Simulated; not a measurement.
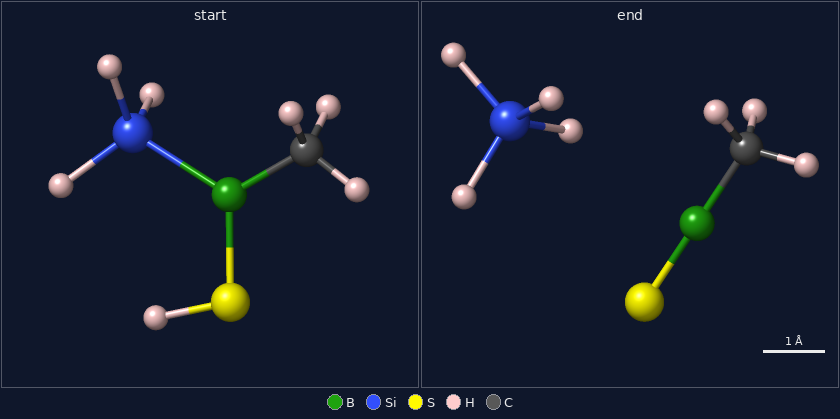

The two relaxed end points of a path for CH₇BSSi. Style: ball-and-stick. Shown at a tilt.

The calculation used RKS B3LYP-D4/def2-SVP.

Settings: 9 movable images; climbing image; force threshold 0.05 eV/Å; iteration limit 60.

Start:
```xyz
11

B    -0.3433    0.2846   -0.2593
Si    1.4422   -0.6493   -0.0444
S    -0.7585    1.1598   -1.7680
H     0.3875    0.9871   -2.4688
C    -1.4273    0.2564    0.8811
H     1.2510   -2.1346   -0.0862
H     2.4114   -0.2882   -1.1264
H     2.0770   -0.3263    1.2723
H    -2.3854    0.7366    0.6255
H    -1.6319   -0.7833    1.1939
H    -1.0226    0.7572    1.7803
```

End:
```xyz
11

B    -1.5615    0.6638   -0.2854
Si    1.9941   -0.5150   -0.7587
S    -1.3738    1.0507   -1.8444
H     2.1017    0.3169   -1.9868
C    -1.7329    0.2912    1.1895
H     1.0211   -1.6232   -0.9682
H     3.3291   -1.0961   -0.4297
H     1.5455    0.3263    0.3879
H    -2.7482    0.5365    1.5425
H    -1.5674   -0.7888    1.3384
H    -1.0077    0.8377    1.8149
```

**Predict the minimum-energy path and its barrier.**

Forward barrier 1.99 eV, backward barrier 1.82 eV, with image 3 at the top; the reaction energy is +0.17 eV. Breaking: B1–Si2 (2.03 → 2.24 at the top → 3.78 Å), S3–H4 (1.35 → 1.73 at the top → 3.56 Å). Forming: Si2–H4 (3.11 → 1.88 at the top → 1.49 Å). The band converged in 18 iterations. The largest component of the band force went from 4.9 to 0.047 eV/Å. The climbing image converged on the top of the path. Its vibrational analysis gives one imaginary mode (1118i cm⁻¹), as a transition state must have.

Energies of the converged images:

```csv
image,path (Å),E (eV)
0,0.00,0.000
1,0.55,0.180
2,1.09,1.093
3,1.64,1.986
4,2.35,1.020
5,3.06,0.424
6,3.77,0.227
7,4.48,0.205
8,5.19,0.200
9,5.90,0.181
10,6.61,0.167
```

The geometry at the top of the path:

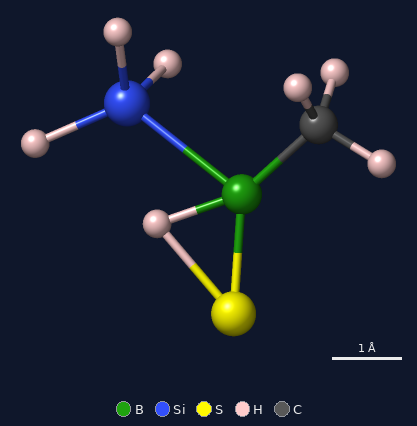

Wall time of the runs: B3LYP-D4/def2-SVP vibrational analysis, 1.7 min; B3LYP-D4/def2-SVP path search (11 atoms), 6.4 min. They ran on 2 threads of Arm Neoverse V1. Launch command: `dft run input.yaml --threads 2 --pin off --max-ram 3072MiB --backend cpu --events-out ev --progress --plain --runs-dir out`. The times give a sense of scale, and aren't a controlled comparison. The hosts were shared with other jobs. The program was a development build.
